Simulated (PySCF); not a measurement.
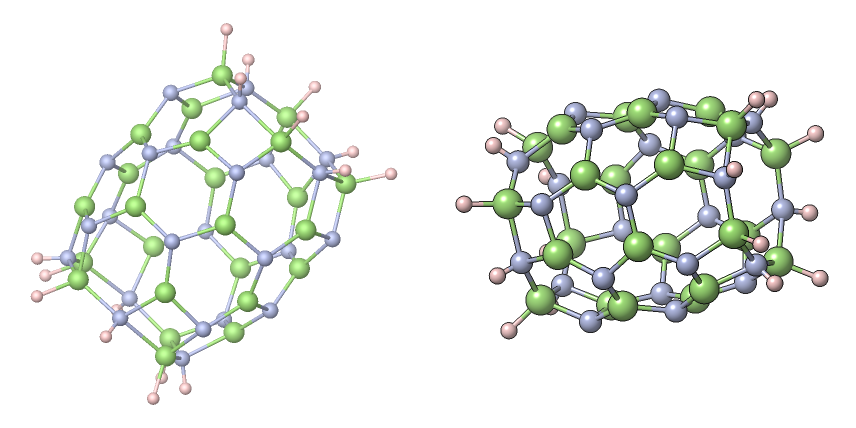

Two views of one molecule. Colours: gallium green, nitrogen light blue, hydrogen pink.

The computed structure is the end point of a GFN2-xTB optimisation. No frequency run is at hand to confirm it as a minimum.

Q: Which formula does it have?

A: Ga₂₄H₁₆N₂₄, 64 atoms: 24 gallium, 16 hydrogen and 24 nitrogen.

Q: Count the bonded pairs by element.

A: 72 Ga–N, 8 N–H, 8 Ga–H. Sticks follow a distance rule.

Run time: the TDDFT PBE/def2-SVP run behind this (64 atoms in its input) needed 6.8 min on 8 threads of Arm Neoverse N1, with a peak memory of 6.1 GiB. The host was shared, so the time is rough.
